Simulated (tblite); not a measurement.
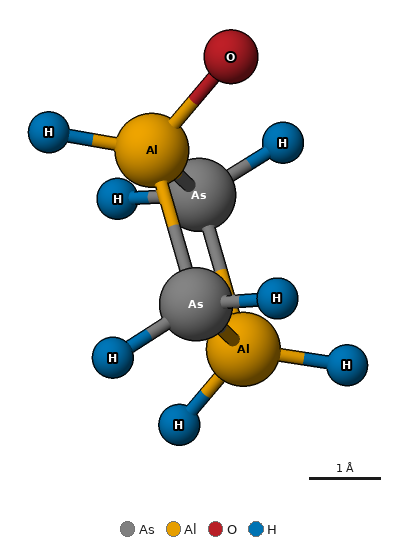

Figure 1. The starting structure (ball-and-stick view, seen at an oblique angle). Sticks mark near contacts.

## Al$_{2}$As$_{2}$H$_{7}$O (charge −1): geometry relaxation (part 1 of 2)

Al$_{2}$As$_{2}$H$_{7}$O, charge −1, computed with GFN2-xTB geometry optimisation, gas phase (tblite 0.8.0).

**Input file**
```
{"job": {"kind": "relax", "xc": "GFN2-xTB", "basis": "xTB"}, "charge": -1, "multiplicity": 1}
As     1.091166     1.200432    -0.130379
Al     0.109560    -0.963962     0.382946
As    -2.079967    -0.142598    -0.236307
Al    -1.089673     2.014712    -0.750559
O     -1.706044     3.323402     0.449718
H      1.622618     1.841420     1.095649
H      2.007364     1.147624    -1.297631
H      0.599069    -2.019918    -0.587657
H      0.215719    -1.278455     1.841294
H     -2.577304    -0.804298    -1.455282
H     -2.968834    -0.064342     0.927671
H     -1.178049     2.356271    -2.196196
```

The first line tells a small driver script what to run in tblite; the rest is the geometry in Å.

Machine: 1 CPU thread, shared host.

Run as:
```bash
OMP_NUM_THREADS=1 python <driver script> task.json out
```

**Log**
```
step      E/eV     max force
  0    -399.59588    7.441
  1    -400.77027    4.999
  2    -400.93801    8.392
  3    -401.33536    1.928
  4    -401.48515    1.356
  5    -401.98477    1.041
  6    -402.15501    0.907
  7    -402.19370    0.683
  8    -402.26472    0.524
  9    -402.27760    0.470
 10    -402.32976    0.283
 11    -402.33496    0.259
 12    -402.34628    0.216
 13    -402.35256    0.220
 14    -402.35890    0.209
 15    -402.36386    0.204
 16    -402.36885    0.195
 17    -402.37253    0.162
 18    -402.37472    0.086
 19    -402.37615    0.091
 20    -402.37802    0.134
 21    -402.38075    0.206
 22    -402.38416    0.211
 23    -402.38764    0.172
 24    -402.39107    0.196
 25    -402.39486    0.210
 26    -402.39891    0.244
 27    -402.40201    0.152
 28    -402.40359    0.081
 29    -402.40446    0.100
 30    -402.40527    0.094
 31    -402.40604    0.075
 32    -402.40696    0.095
 33    -402.40832    0.150
 34    -402.41052    0.223
 35    -402.41376    0.274
 36    -402.41780    0.257
 37    -402.42215    0.212
 38    -402.42643    0.185
 39    -402.42977    0.112
 40    -402.43156    0.109
 41    -402.43271    0.097
 42    -402.43376    0.150
 43    -402.43522    0.148
 44    -402.43713    0.148
 45    -402.44022    0.123
 46    -402.44111    0.090
 47    -402.44178    0.036
 48    -402.44190    0.025
 49    -402.44196    0.027
 50    -402.44204    0.026
 51    -402.44215    0.028
 52    -402.44225    0.030
 53    -402.44233    0.024
 54    -402.44239    0.022
 55    -402.44246    0.021
 56    -402.44253    0.024
 57    -402.44261    0.025
 58    -402.44270    0.024
 59    -402.44279    0.024
 60    -402.44288    0.024
 61    -402.44295    0.025
 62    -402.44302    0.024
 63    -402.44310    0.026
 64    -402.44318    0.026
 65    -402.44327    0.022
 66    -402.44335    0.028
 67    -402.44343    0.027
 68    -402.44352    0.026
 69    -402.44360    0.024
 70    -402.44365    0.014
 71    -402.44367    0.012
 72    -402.44370    0.016
 73    -402.44374    0.018
 74    -402.44379    0.022
 75    -402.44386    0.022
 76    -402.44394    0.022
 77    -402.44401    0.026
 78    -402.44410    0.032
 79    -402.44420    0.039
 80    -402.44430    0.033
 81    -402.44438    0.026
 82    -402.44443    0.017
 83    -402.44446    0.020
 84    -402.44448    0.018
 85    -402.44451    0.017
 86    -402.44453    0.018
 87    -402.44456    0.022
 88    -402.44458    0.021
 89    -402.44461    0.014
 90    -402.44465    0.014
 91    -402.44468    0.013
 92    -402.44470    0.014
 93    -402.44471    0.007
```

**Trajectory as extended XYZ (Å, eV, eV/Å), 32 frames, from step=0 to step=93**
```
12
Properties=species:S:1:pos:R:3:forces:R:3 step=0 energy=-399.59588
As    1.0912    1.2004   -0.1304   -0.7380  -0.6180   0.0920
Al    0.1096   -0.9640    0.3829   -0.1420   0.4740  -0.3080
As   -2.0800   -0.1426   -0.2363    1.2400   0.3270   0.0810
Al   -1.0897    2.0147   -0.7506   -2.7140   5.7380   3.8830
O    -1.7060    3.3234    0.4497    1.8760  -4.1010  -2.7610
H     1.6226    1.8414    1.0956    0.9110   0.3010  -0.3430
H     2.0074    1.1476   -1.2976    1.1230   0.3180   0.2950
H     0.5991   -2.0199   -0.5877    0.2560  -0.5840  -0.5580
H     0.2157   -1.2785    1.8413    0.0750  -0.2580   1.0610
H    -2.5773   -0.8043   -1.4553   -1.1390  -0.6580   0.1070
H    -2.9688   -0.0643    0.9277   -0.9990  -0.4480  -0.2680
H    -1.1780    2.3563   -2.1962    0.2520  -0.4900  -1.2800
12
Properties=species:S:1:pos:R:3:forces:R:3 step=3 energy=-401.33536
As    1.0616    1.1843   -0.1321   -0.4130   0.0690  -0.1620
Al    0.1097   -0.9565    0.3769    0.1950  -0.2780   0.1230
As   -2.0401   -0.1252   -0.2381    0.2690   0.4300  -0.1630
Al   -1.1630    2.1745   -0.6795   -0.7560   1.7680   0.1480
O    -1.6650    3.2314    0.4082    0.2210  -0.5420   0.1890
H     1.6610    1.8512    1.0787    0.7120   0.0700  -0.4670
H     2.0509    1.1612   -1.2801    0.7270   0.2530   0.5240
H     0.6084   -2.0414   -0.6083    0.1300  -0.3090  -0.2970
H     0.2182   -1.2875    1.8788    0.0290  -0.1230   0.4770
H    -2.6223   -0.8286   -1.4440   -0.7680  -0.3740   0.4560
H    -3.0069   -0.0854    0.9120   -0.5610  -0.4720  -0.4980
H    -1.1669    2.3322   -2.2292    0.2160  -0.4910  -0.3290
12
Properties=species:S:1:pos:R:3:forces:R:3 step=6 energy=-402.15501
As    0.9811    1.2073   -0.1669    0.6060   0.5680  -0.0990
Al    0.1478   -1.0124    0.4013   -0.0130  -0.0940   0.1030
As   -1.9915   -0.0342   -0.2738   -0.8850  -0.1620  -0.1130
Al   -1.2760    2.4476   -0.7576    0.0960  -0.2470   0.1280
O    -1.6675    3.2199    0.5700   -0.0410   0.1440  -0.0040
H     1.8158    1.8627    0.9698    0.0060  -0.2120  -0.4580
H     2.2093    1.2155   -1.1590   -0.0540  -0.0150   0.4880
H     0.6370   -2.1097   -0.6704   -0.0150   0.0290   0.1990
H     0.2258   -1.3169    1.9820    0.0470  -0.0910  -0.2360
H    -2.7890   -0.9104   -1.3372    0.0520   0.0730   0.5450
H    -3.1255   -0.1904    0.7964    0.2500  -0.1380  -0.5240
H    -1.1217    2.2313   -2.3113   -0.0490   0.1450  -0.0300
12
Properties=species:S:1:pos:R:3:forces:R:3 step=9 energy=-402.27760
As    1.0132    1.2531   -0.1827   -0.1970  -0.0770  -0.0960
Al    0.1454   -1.0134    0.4068   -0.1840   0.3940  -0.1780
As   -2.0494   -0.0341   -0.2907    0.2400   0.0680  -0.0950
Al   -1.2833    2.4623   -0.7514    0.1160  -0.3020   0.0450
O    -1.6694    3.2276    0.5844   -0.0260   0.0990  -0.0910
H     1.8443    1.8482    0.9167    0.2000   0.0450   0.0230
H     2.2331    1.2214   -1.0978    0.2240  -0.0380   0.1020
H     0.6397   -2.1169   -0.6574   -0.0170   0.0310   0.2010
H     0.2323   -1.3319    1.9736    0.0460  -0.0980  -0.1580
H    -2.8121   -0.9200   -1.2728   -0.1390  -0.1810   0.1070
H    -3.1266   -0.2203    0.7360   -0.1830  -0.1220   0.0080
H    -1.1216    2.2343   -2.3214   -0.0790   0.1820   0.1310
12
Properties=species:S:1:pos:R:3:forces:R:3 step=12 energy=-402.34628
As    1.0194    1.2755   -0.2027    0.1430   0.0200   0.0050
Al    0.1163   -0.9526    0.3832    0.0600  -0.0440   0.0310
As   -2.0627   -0.0283   -0.3119   -0.1580  -0.0680  -0.0140
Al   -1.2666    2.4168   -0.7308   -0.0440   0.1440  -0.1540
O    -1.6710    3.2418    0.5591   -0.0110   0.0100   0.1340
H     1.8849    1.8459    0.8942    0.0050   0.0350   0.0650
H     2.2866    1.2088   -1.0519    0.1140  -0.0840  -0.0390
H     0.6323   -2.1028   -0.6022   -0.0300   0.0630   0.0250
H     0.2427   -1.3539    1.9205   -0.0160   0.0300  -0.0660
H    -2.8447   -0.9667   -1.2263   -0.0200  -0.1480  -0.0520
H    -3.1511   -0.2528    0.7083   -0.0270   0.0180   0.0670
H    -1.1406    2.2784   -2.2961   -0.0160   0.0250  -0.0020
12
Properties=species:S:1:pos:R:3:forces:R:3 step=15 energy=-402.36386
As    1.0449    1.2880   -0.2074    0.0680  -0.0250  -0.0880
Al    0.1172   -0.9399    0.3804   -0.0880   0.1730  -0.0630
As   -2.0901   -0.0323   -0.3198   -0.0630  -0.1240  -0.1040
Al   -1.2753    2.4404   -0.7415   -0.0170   0.0310   0.0440
O    -1.6704    3.2419    0.5667    0.0040  -0.0010   0.0830
H     1.9047    1.8521    0.8945    0.0020   0.0380   0.0900
H     2.3349    1.1897   -1.0409    0.0040  -0.0780   0.0130
H     0.6245   -2.0872   -0.5782    0.0310  -0.0570  -0.1110
H     0.2437   -1.3571    1.8906   -0.0040   0.0010   0.1390
H    -2.8689   -1.0181   -1.2202    0.0830  -0.0200   0.0440
H    -3.1700   -0.2642    0.7082   -0.0130   0.0300   0.0750
H    -1.1495    2.2970   -2.2893   -0.0070   0.0340  -0.1220
12
Properties=species:S:1:pos:R:3:forces:R:3 step=18 energy=-402.37472
As    1.0704    1.2948   -0.2198   -0.0410   0.0530  -0.0020
Al    0.1081   -0.9144    0.3726   -0.0420  -0.0070   0.0050
As   -2.1161   -0.0488   -0.3362    0.0530   0.0680   0.0080
Al   -1.2832    2.4596   -0.7440    0.0020  -0.0430   0.0720
O    -1.6690    3.2408    0.5819    0.0340  -0.0610  -0.0410
H     1.9152    1.8602    0.9059   -0.0470  -0.0230  -0.0220
H     2.3670    1.1660   -1.0335    0.0260  -0.0670   0.0230
H     0.6226   -2.0824   -0.5778   -0.0040   0.0290  -0.0770
H     0.2429   -1.3567    1.8880   -0.0240   0.0610   0.0400
H    -2.8736   -1.0558   -1.2126    0.0180  -0.0720   0.0170
H    -3.1821   -0.2667    0.7181    0.0430   0.0130  -0.0110
H    -1.1564    2.3136   -2.2994   -0.0180   0.0500  -0.0130
12
Properties=species:S:1:pos:R:3:forces:R:3 step=21 energy=-402.38075
As    1.0764    1.3058   -0.2280   -0.0450  -0.0230  -0.0110
Al    0.0941   -0.8984    0.3678    0.0910  -0.1000   0.0450
As   -2.1212   -0.0487   -0.3444   -0.0190   0.0330  -0.0010
Al   -1.2801    2.4466   -0.7358    0.0300  -0.0170  -0.2030
O    -1.6636    3.2326    0.5830   -0.0030  -0.0190   0.1260
H     1.9076    1.8598    0.9114   -0.0250  -0.0140  -0.0360
H     2.3818    1.1393   -1.0268    0.0020  -0.0350   0.0570
H     0.6199   -2.0719   -0.5907   -0.0440   0.0980  -0.0220
H     0.2375   -1.3438    1.8916   -0.0410   0.0830  -0.0390
H    -2.8655   -1.0842   -1.2057    0.0190  -0.0290   0.0490
H    -3.1760   -0.2625    0.7242    0.0500   0.0110  -0.0460
H    -1.1653    2.3356   -2.3033   -0.0160   0.0120   0.0800
12
Properties=species:S:1:pos:R:3:forces:R:3 step=24 energy=-402.39107
As    1.0795    1.3215   -0.2452    0.0040  -0.1920  -0.0380
Al    0.0857   -0.8885    0.3680    0.0580   0.1030  -0.0390
As   -2.1311   -0.0415   -0.3605    0.0380  -0.1160  -0.0690
Al   -1.2803    2.4444   -0.7437   -0.0210   0.1170   0.0300
O    -1.6490    3.2023    0.6019    0.0450  -0.1360  -0.0570
H     1.8923    1.8570    0.9107   -0.0030   0.0250  -0.0150
H     2.4134    1.0858   -1.0004   -0.0750   0.0180   0.0860
H     0.6088   -2.0390   -0.6249   -0.0410   0.0730   0.0410
H     0.2201   -1.3055    1.8997   -0.0200   0.0210  -0.0520
H    -2.8523   -1.1437   -1.1814    0.0410   0.0740   0.0910
H    -3.1599   -0.2548    0.7239   -0.0140   0.0190  -0.0070
H    -1.1817    2.3724   -2.3047   -0.0120  -0.0040   0.0280
12
Properties=species:S:1:pos:R:3:forces:R:3 step=27 energy=-402.40201
As    1.0830    1.3094   -0.2671    0.0580  -0.0230   0.0540
Al    0.0853   -0.8628    0.3628   -0.0810   0.0930  -0.0120
As   -2.1344   -0.0498   -0.3860    0.0880  -0.0180   0.0360
Al   -1.2784    2.4482   -0.7547   -0.0260   0.0200   0.1480
O    -1.6305    3.1575    0.6200    0.0430  -0.0940  -0.0320
H     1.8753    1.8569    0.9039   -0.0640   0.0160  -0.0560
H     2.4340    1.0351   -0.9586   -0.0050   0.0160   0.0000
H     0.5907   -1.9932   -0.6503    0.0100  -0.0150   0.0230
H     0.1998   -1.2639    1.8960    0.0130  -0.0240  -0.0250
H    -2.8339   -1.1929   -1.1409   -0.0340  -0.0110  -0.0110
H    -3.1446   -0.2445    0.7193   -0.0070   0.0400  -0.0150
H    -1.2007    2.4103   -2.3010    0.0050   0.0010  -0.1100
12
Properties=species:S:1:pos:R:3:forces:R:3 step=30 energy=-402.40527
As    1.0918    1.3060   -0.2727   -0.0220   0.0280  -0.0190
Al    0.0758   -0.8430    0.3594    0.0050  -0.0460   0.0250
As   -2.1320   -0.0556   -0.3937   -0.0240   0.0130   0.0100
Al   -1.2770    2.4444   -0.7522    0.0200  -0.0430  -0.0720
O    -1.6208    3.1353    0.6304    0.0150  -0.0420   0.0830
H     1.8632    1.8598    0.8986   -0.0160   0.0450   0.0060
H     2.4449    1.0141   -0.9430    0.0270   0.0170  -0.0140
H     0.5844   -1.9759   -0.6563    0.0020   0.0010   0.0290
H     0.1933   -1.2504    1.8901    0.0080  -0.0190  -0.0160
H    -2.8297   -1.2166   -1.1263   -0.0250   0.0080  -0.0100
H    -3.1394   -0.2359    0.7173    0.0030   0.0450  -0.0210
H    -1.2088    2.4282   -2.3084    0.0050  -0.0070  -0.0020
12
Properties=species:S:1:pos:R:3:forces:R:3 step=33 energy=-402.40832
As    1.0884    1.3022   -0.2718   -0.0460   0.0080  -0.0760
Al    0.0738   -0.8468    0.3649    0.0430  -0.0060  -0.0200
As   -2.1232   -0.0550   -0.3888   -0.0630  -0.0050  -0.0930
Al   -1.2753    2.4401   -0.7559    0.0110  -0.0070   0.0630
O    -1.6100    3.1075    0.6462    0.0450  -0.1020  -0.1010
H     1.8487    1.8725    0.8925    0.0200   0.0620   0.0430
H     2.4453    1.0201   -0.9436    0.0180   0.0210   0.0050
H     0.5840   -1.9728   -0.6507    0.0090  -0.0250   0.0070
H     0.1940   -1.2526    1.8857    0.0120  -0.0420   0.0670
H    -2.8357   -1.2118   -1.1274    0.0030   0.0440   0.0210
H    -3.1371   -0.2180    0.7104   -0.0420   0.0360   0.0310
H    -1.2072    2.4250   -2.3182   -0.0100   0.0150   0.0540
12
Properties=species:S:1:pos:R:3:forces:R:3 step=36 energy=-402.41780
As    1.0782    1.3040   -0.2964    0.1500  -0.0030   0.0630
Al    0.0673   -0.8424    0.3736    0.0170   0.1090  -0.0280
As   -2.1223   -0.0552   -0.4063    0.0180   0.0280  -0.0760
Al   -1.2583    2.4019   -0.7624   -0.0290   0.0510   0.1040
O    -1.5634    2.9936    0.6852    0.0510  -0.1080  -0.2280
H     1.8046    1.9272    0.8782   -0.0530  -0.0080  -0.0960
H     2.4668    1.0240   -0.9274   -0.0410   0.0430   0.0350
H     0.5808   -1.9575   -0.6321    0.0390  -0.1020  -0.0800
H     0.1959   -1.2626    1.8805    0.0070  -0.0400   0.1400
H    -2.8529   -1.2119   -1.1090   -0.0530  -0.0300  -0.0150
H    -3.1369   -0.1516    0.6916   -0.0800   0.0220   0.0580
H    -1.2141    2.4406   -2.3322   -0.0270   0.0380   0.1230
12
Properties=species:S:1:pos:R:3:forces:R:3 step=39 energy=-402.42977
As    1.0961    1.3127   -0.3276    0.0580  -0.0550   0.0620
Al    0.0594   -0.8098    0.3762    0.0060  -0.0160   0.0500
As   -2.1372   -0.0556   -0.4471    0.0130  -0.0120   0.1110
Al   -1.2402    2.3616   -0.7710   -0.0020  -0.0090  -0.0860
O    -1.5074    2.8603    0.7127   -0.0020   0.0220   0.0160
H     1.7566    1.9836    0.8488   -0.0120   0.0050  -0.0550
H     2.5062    1.0108   -0.8852    0.0130   0.0460   0.0090
H     0.5768   -1.9402   -0.6277    0.0150  -0.0330  -0.0610
H     0.1934   -1.2668    1.8880   -0.0170   0.0430   0.0060
H    -2.8780   -1.2473   -1.0715   -0.0800  -0.0560  -0.0420
H    -3.1455   -0.0824    0.6737    0.0250   0.0210  -0.0610
H    -1.2345    2.4835   -2.3261   -0.0180   0.0450   0.0510
12
Properties=species:S:1:pos:R:3:forces:R:3 step=42 energy=-402.43376
As    1.1017    1.3008   -0.3316   -0.0290  -0.0440  -0.0230
Al    0.0612   -0.8071    0.3874    0.0080  -0.0700  -0.0080
As   -2.1303   -0.0571   -0.4485   -0.0270  -0.1250  -0.0110
Al   -1.2326    2.3444   -0.7818    0.0130  -0.0360   0.1450
O    -1.4759    2.7856    0.7284    0.0050   0.0250  -0.1040
H     1.7245    2.0173    0.8270    0.0400   0.0350   0.0160
H     2.5201    1.0194   -0.8696    0.0510   0.0360   0.0040
H     0.5770   -1.9363   -0.6341   -0.0050   0.0130  -0.0130
H     0.1898   -1.2634    1.8958   -0.0090   0.0290   0.0300
H    -2.9008   -1.2578   -1.0644   -0.0080   0.0550   0.0250
H    -3.1458   -0.0375    0.6573   -0.0170   0.0080  -0.0160
H    -1.2432    2.5019   -2.3228   -0.0220   0.0750  -0.0440
```

Time and hardware: the GFN2-xTB geometry optimisation behind this (12 atoms in its input) needed 1.4 s of wall time on one thread of Arm Neoverse V1. The machine was shared, so the time is rough.
